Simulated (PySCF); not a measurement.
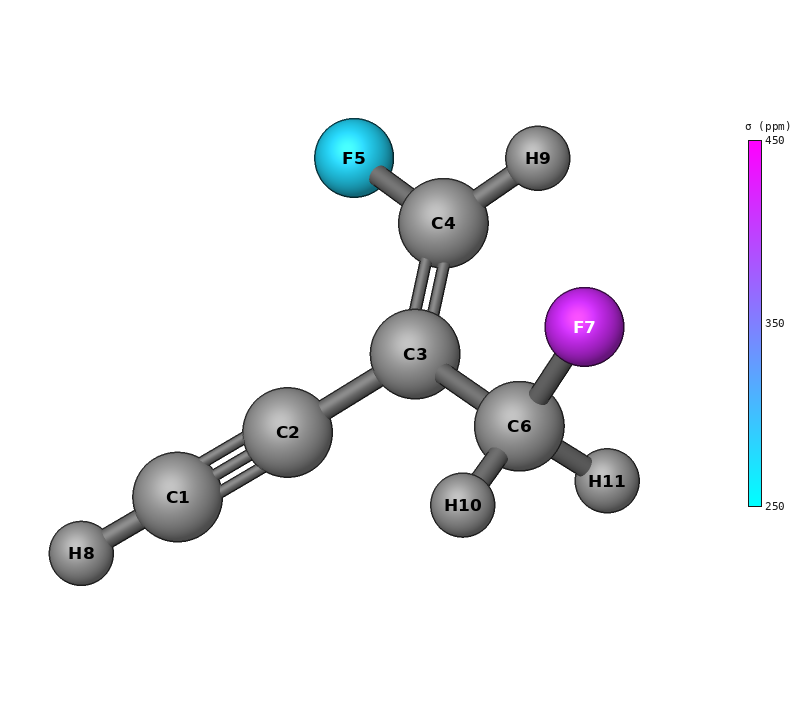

Atoms are coloured by their isotropic NMR shieldings (F only, the others grey). Geometry: an image of a reaction path computed with GFN2-xTB, not a minimum. Method: GIAO PBE0/pcSseg-1 NMR shielding, non-relativistic, gas phase (PySCF 2.14.0).

List the isotropic NMR shieldings of the F atoms.

| atom | σ (ppm) |
| --- | --- |
| F5 | 278.2 |
| F7 | 416.4 |

Timing: the PBE0/pcSseg-1 NMR shielding run behind this (11 atoms in its input) took 12 s of wall time on one thread of Intel Xeon Platinum 8488C, with a peak memory of 0.72 GiB. The host was shared, so the time is rough.
